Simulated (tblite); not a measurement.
## Geometry relaxation of C₅H₉ClOSi₂ (part 1 of 2)

The run: geometry relaxation of C₅H₉ClOSi₂. Method and program: GFN2-xTB geometry optimisation, gas phase (tblite 0.8.0).

It belongs to a series of runs on one base structure; here: H on C replaced by propynyl.

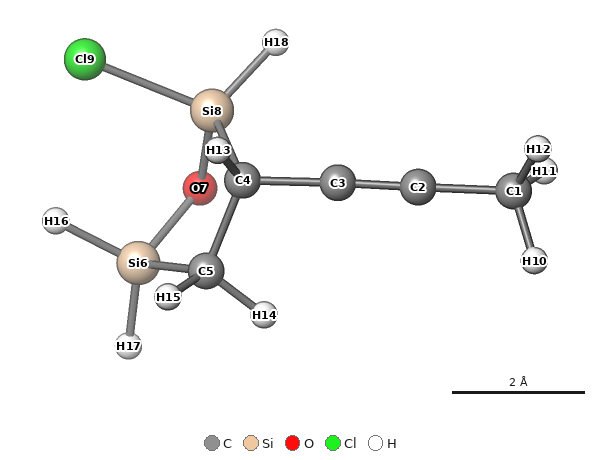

**Figure 1.** The input geometry (ball-and-stick view, seen at a tilt; atoms are numbered from 1 in the order of the input). Bond lengths as drawn: Cl–Si 2.11 Å, C–C 1.23 to 1.52 Å, C–H 1.10 to 1.13 Å, C–Si 1.86 Å, H–Si 1.45 to 1.46 Å and O–Si 1.72 to 1.73 Å.

**Key numbers**

- outcome: converged
- total energy: −747.0647 eV
- hardware: 1 CPU thread, shared host
- wall time: 1.2 s
- peak memory: 0.18 GiB

**Input file**
```
{"job": {"kind": "relax", "xc": "GFN2-xTB", "basis": "xTB"}, "charge": 0, "multiplicity": 1}
C     -3.619000    -0.324700     0.243200
C     -2.215300     0.075900     0.204000
C     -1.032700     0.413700     0.187900
C      0.362000     0.829400     0.117800
C      1.028000     0.251000    -1.115700
Si     2.504600    -0.721900    -0.543700
O      1.863800    -1.371700     0.914900
Si     1.239700     0.093400     1.586600
Cl     2.956900     1.225400     2.047500
H     -3.933200    -0.669700    -0.774500
H     -3.762500    -1.184000     0.909400
H     -4.271200     0.534500     0.571100
H      0.399400     1.925600     0.176900
H      0.283100    -0.447700    -1.588500
H      1.313300     1.033400    -1.838400
H      3.557600     0.218600    -0.181800
H      2.921900    -1.749700    -1.481800
H      0.394700    -0.125200     2.759200
```

The first line tells a small driver script what to run in tblite; the rest is the geometry in Å.

Run as:
```bash
OMP_NUM_THREADS=1 python <driver script> task.json out
```

**The program's output**
```
step      E/eV     max force
  0    -745.93706    3.033
  1    -746.03094    7.818
  2    -746.31253    1.180
  3    -746.37462    0.658
  4    -746.45262    0.625
  5    -746.50407    0.805
  6    -746.57110    0.781
  7    -746.63182    0.634
  8    -746.67974    0.467
  9    -746.72306    0.408
 10    -746.75815    0.435
 11    -746.78598    0.414
 12    -746.81529    0.422
 13    -746.84480    0.528
 14    -746.87209    0.449
 15    -746.89665    0.362
 16    -746.91386    0.289
 17    -746.92720    0.276
 18    -746.94158    0.295
 19    -746.95552    0.310
 20    -746.96977    0.291
 21    -746.98282    0.307
 22    -746.99203    0.199
 23    -746.99779    0.192
 24    -747.00002    0.240
 25    -747.00472    0.178
 26    -747.00770    0.154
 27    -747.01073    0.131
 28    -747.01261    0.111
 29    -747.01423    0.079
 30    -747.01538    0.058
 31    -747.01630    0.079
 32    -747.01705    0.081
 33    -747.01771    0.059
 34    -747.01825    0.054
 35    -747.01864    0.048
 36    -747.01895    0.043
 37    -747.01925    0.037
 38    -747.01955    0.036
 39    -747.01980    0.033
 40    -747.01995    0.031
 41    -747.02007    0.024
 42    -747.02019    0.022
 43    -747.02033    0.022
 44    -747.02043    0.022
 45    -747.02052    0.022
 46    -747.02060    0.021
 47    -747.02070    0.021
 48    -747.02081    0.023
 49    -747.02090    0.019
 50    -747.02095    0.015
 51    -747.02099    0.013
 52    -747.02104    0.016
 53    -747.02112    0.024
 54    -747.02123    0.027
 55    -747.02134    0.020
 56    -747.02142    0.020
 57    -747.02149    0.022
 58    -747.02158    0.023
 59    -747.02175    0.035
 60    -747.02202    0.047
 61    -747.02236    0.054
 62    -747.02271    0.046
 63    -747.02309    0.040
 64    -747.02363    0.068
 65    -747.02453    0.092
 66    -747.02588    0.098
 67    -747.02739    0.106
 68    -747.02885    0.116
 69    -747.03028    0.122
 70    -747.03061    0.215
 71    -747.03227    0.226
 72    -747.03436    0.085
 73    -747.03675    0.078
 74    -747.03832    0.217
 75    -747.04103    0.102
 76    -747.04237    0.082
 77    -747.04512    0.172
 78    -747.04768    0.102
 79    -747.05160    0.096
 80    -747.05339    0.083
 81    -747.05521    0.098
 82    -747.05646    0.108
 83    -747.05749    0.091
 84    -747.05845    0.105
 85    -747.05926    0.062
 86    -747.05969    0.047
 87    -747.05997    0.044
 88    -747.06029    0.051
 89    -747.06071    0.061
 90    -747.06121    0.063
 91    -747.06159    0.040
 92    -747.06183    0.032
 93    -747.06200    0.032
 94    -747.06220    0.042
 95    -747.06248    0.044
 96    -747.06285    0.060
 97    -747.06325    0.057
 98    -747.06357    0.039
 99    -747.06380    0.030
100    -747.06400    0.037
101    -747.06418    0.033
102    -747.06431    0.020
103    -747.06438    0.030
104    -747.06442    0.049
105    -747.06448    0.029
106    -747.06453    0.035
107    -747.06459    0.017
108    -747.06461    0.018
109    -747.06464    0.017
110    -747.06466    0.015
111    -747.06469    0.009
```

**Trajectory as extended XYZ (Å, eV, eV/Å), 12 of the 112 frames kept, from step=0 to step=111**
```
18
Properties=species:S:1:pos:R:3:forces:R:3 step=0 energy=-745.93706
C    -3.6190   -0.3247    0.2432   -0.2610   0.2050  -0.4710
C    -2.2153    0.0759    0.2040    2.4540   0.7520   0.0430
C    -1.0327    0.4137    0.1879   -2.9900  -0.5100  -0.0260
C     0.3620    0.8294    0.1178   -0.9540   0.5280   0.1590
C     1.0280    0.2510   -1.1157   -0.7980   0.0030  -1.3340
Si    2.5046   -0.7219   -0.5437    0.5020  -1.3030   0.4520
O     1.8638   -1.3717    0.9149   -0.0150   2.5780  -0.3950
Si    1.2397    0.0934    1.5866    1.4050  -1.4780   1.2920
Cl    2.9569    1.2254    2.0475   -1.0350  -0.3350   0.2760
H    -3.9332   -0.6697   -0.7745    0.1730   0.4500   0.6910
H    -3.7625   -1.1840    0.9094    0.0680   0.3190   0.0340
H    -4.2712    0.5345    0.5711    0.6670  -0.8740  -0.3390
H     0.3994    1.9256    0.1769   -0.0660  -0.0990  -0.3070
H     0.2831   -0.4477   -1.5885    0.6820   0.7280   0.0480
H     1.3133    1.0334   -1.8384   -0.3870  -0.3590   0.1310
H     3.5576    0.2186   -0.1818    0.2700  -0.2400  -0.2990
H     2.9219   -1.7497   -1.4818   -0.0710  -0.1840   0.2710
H     0.3947   -0.1252    2.7592    0.3560  -0.1820  -0.2250
18
Properties=species:S:1:pos:R:3:forces:R:3 step=10 energy=-746.75815
C    -3.6014   -0.3310    0.2286    0.0440   0.0370   0.0600
C    -2.2149    0.0816    0.2064    0.0620   0.0980  -0.0420
C    -1.0914    0.5015    0.1898   -0.0890  -0.2110  -0.1170
C     0.3099    0.8427    0.1181    0.1280  -0.0920   0.2390
C     0.9776    0.2598   -1.1603    0.2030   0.0460   0.1090
Si    2.5365   -0.7458   -0.6434   -0.0120   0.1310   0.1010
O     2.0392   -1.0893    0.8995   -0.0780  -0.1830   0.0300
Si    1.2274    0.1013    1.6623    0.3380   0.2490   0.1150
Cl    2.7311    1.3093    2.3379   -0.4050  -0.0240  -0.0210
H    -3.9081   -0.6282   -0.7783   -0.0230  -0.0770   0.2000
H    -3.7166   -1.1592    0.9357   -0.1030   0.0810  -0.2170
H    -4.2196    0.5077    0.5522   -0.0590  -0.0720   0.0030
H     0.3704    1.9340    0.0997    0.1280   0.0320   0.0280
H     0.2800   -0.3838   -1.6947   -0.1240  -0.0990   0.1000
H     1.1908    1.0757   -1.8431    0.1640   0.0810  -0.1210
H     3.7290    0.0771   -0.4042   -0.0530   0.0070  -0.2750
H     2.8751   -1.9863   -1.3395   -0.2460   0.0910   0.1990
H     0.4764   -0.3608    2.8272    0.1250  -0.0940  -0.3890
18
Properties=species:S:1:pos:R:3:forces:R:3 step=20 energy=-746.96977
C    -3.5907   -0.3173    0.2238    0.0160   0.1180   0.0140
C    -2.2113    0.1288    0.1957    0.1030  -0.0480  -0.0480
C    -1.0648    0.4842    0.1819    0.0830   0.0260  -0.0600
C     0.3422    0.8488    0.1348   -0.0020   0.0160   0.2090
C     1.0225    0.2828   -1.1446   -0.2780   0.0420  -0.0750
Si    2.5593   -0.7524   -0.6885   -0.0920   0.0330   0.1060
O     2.2660   -0.8927    0.9193    0.1740   0.0540   0.2080
Si    1.2678    0.1372    1.6794    0.0790   0.0980   0.0590
Cl    2.3613    1.5404    2.6451   -0.1760  -0.1490  -0.1500
H    -3.9152   -0.6250   -0.7731    0.0800  -0.0640   0.1130
H    -3.6996   -1.1417    0.9296    0.0010  -0.0440  -0.1120
H    -4.2339    0.4970    0.5517   -0.0470   0.0810   0.0260
H     0.4064    1.9456    0.1272   -0.0170  -0.1000   0.0020
H     0.2915   -0.3485   -1.6491   -0.0470  -0.1490  -0.0630
H     1.2203    1.0900   -1.8495    0.1250   0.0470   0.0480
H     3.8083   -0.0224   -0.8434    0.0890   0.0470  -0.0670
H     2.5952   -2.1478   -1.0786   -0.0170  -0.0720  -0.1730
H     0.5660   -0.7008    2.6324   -0.0730   0.0630  -0.0390
18
Properties=species:S:1:pos:R:3:forces:R:3 step=30 energy=-747.01538
C    -3.5794   -0.2992    0.2253   -0.0130  -0.0110  -0.0070
C    -2.1991    0.1341    0.1933    0.0060  -0.0320   0.0170
C    -1.0537    0.4876    0.1897    0.0270  -0.0370   0.0360
C     0.3528    0.8275    0.1579   -0.0010   0.0050  -0.0020
C     1.0129    0.2595   -1.1291   -0.0400   0.0390  -0.0130
Si    2.5619   -0.7617   -0.6809   -0.0250   0.0210  -0.0240
O     2.4319   -0.7562    0.9583   -0.0080   0.0220  -0.0110
Si    1.2853    0.1322    1.6956   -0.0300  -0.0010  -0.0270
Cl    2.1875    1.6011    2.7162   -0.0180  -0.0140   0.0380
H    -3.8939   -0.6253   -0.7652   -0.0180   0.0330  -0.0440
H    -3.6880   -1.1371    0.9131   -0.0110  -0.0020   0.0460
H    -4.2222    0.5164    0.5537   -0.0240   0.0060  -0.0060
H     0.4211    1.9220    0.1470    0.0370  -0.0150   0.0040
H     0.2808   -0.3547   -1.6570    0.0110  -0.0390   0.0200
H     1.2491    1.0785   -1.8087    0.0210   0.0160  -0.0170
H     3.8068   -0.0760   -1.0067    0.0350  -0.0190   0.0080
H     2.4927   -2.1648   -1.0610    0.0160  -0.0160   0.0000
H     0.5448   -0.7776    2.5526    0.0330   0.0450  -0.0170
18
Properties=species:S:1:pos:R:3:forces:R:3 step=40 energy=-747.01995
C    -3.5812   -0.2968    0.2269   -0.0050  -0.0070  -0.0040
C    -2.1948    0.1228    0.2035   -0.0150   0.0040   0.0140
C    -1.0495    0.4782    0.2011   -0.0030  -0.0130  -0.0090
C     0.3561    0.8244    0.1573   -0.0100  -0.0020  -0.0100
C     1.0116    0.2614   -1.1344   -0.0050   0.0000   0.0040
Si    2.5664   -0.7576   -0.6949   -0.0190   0.0070   0.0050
O     2.4739   -0.6970    0.9464    0.0200   0.0010   0.0240
Si    1.2955    0.1392    1.6922   -0.0220  -0.0030  -0.0200
Cl    2.1165    1.6057    2.7802    0.0190   0.0000   0.0080
H    -3.8938   -0.6133   -0.7681    0.0050   0.0070  -0.0180
H    -3.7051   -1.1340    0.9141   -0.0020   0.0050   0.0120
H    -4.2229    0.5228    0.5503    0.0230   0.0110   0.0050
H     0.4265    1.9184    0.1485   -0.0080   0.0010  -0.0120
H     0.2826   -0.3623   -1.6556    0.0000  -0.0080   0.0070
H     1.2418    1.0806   -1.8167   -0.0030  -0.0030  -0.0010
H     3.8264   -0.1190   -1.0536    0.0170   0.0130  -0.0010
H     2.4739   -2.1720   -1.0332    0.0020   0.0030   0.0010
H     0.5674   -0.7952    2.5299    0.0060  -0.0150  -0.0040
18
Properties=species:S:1:pos:R:3:forces:R:3 step=50 energy=-747.02095
C    -3.5841   -0.2935    0.2285   -0.0050   0.0000  -0.0030
C    -2.1949    0.1149    0.2109   -0.0080   0.0070   0.0000
C    -1.0494    0.4686    0.1987   -0.0040   0.0020   0.0090
C     0.3540    0.8221    0.1545   -0.0010  -0.0020   0.0010
C     1.0116    0.2578   -1.1348    0.0000  -0.0040  -0.0010
Si    2.5722   -0.7500   -0.6927   -0.0020  -0.0010   0.0010
O     2.4911   -0.6726    0.9483    0.0090  -0.0020  -0.0020
Si    1.2952    0.1420    1.6909    0.0100  -0.0040  -0.0110
Cl    2.1077    1.5990    2.7981   -0.0030   0.0020   0.0000
H    -3.8927   -0.6031   -0.7701   -0.0110  -0.0040   0.0000
H    -3.7197   -1.1293    0.9151   -0.0030   0.0030  -0.0020
H    -4.2164    0.5338    0.5504    0.0060   0.0040   0.0020
H     0.4156    1.9166    0.1393    0.0070  -0.0010   0.0060
H     0.2854   -0.3743   -1.6497    0.0050  -0.0060  -0.0040
H     1.2353    1.0744   -1.8223   -0.0070  -0.0020  -0.0010
H     3.8333   -0.1199   -1.0633    0.0020   0.0130   0.0020
H     2.4696   -2.1661   -1.0209    0.0110  -0.0060   0.0020
H     0.5775   -0.8142    2.5132   -0.0060   0.0000   0.0000
```

Hardware used: one thread of Arm Neoverse V1. The machine was shared with other jobs.
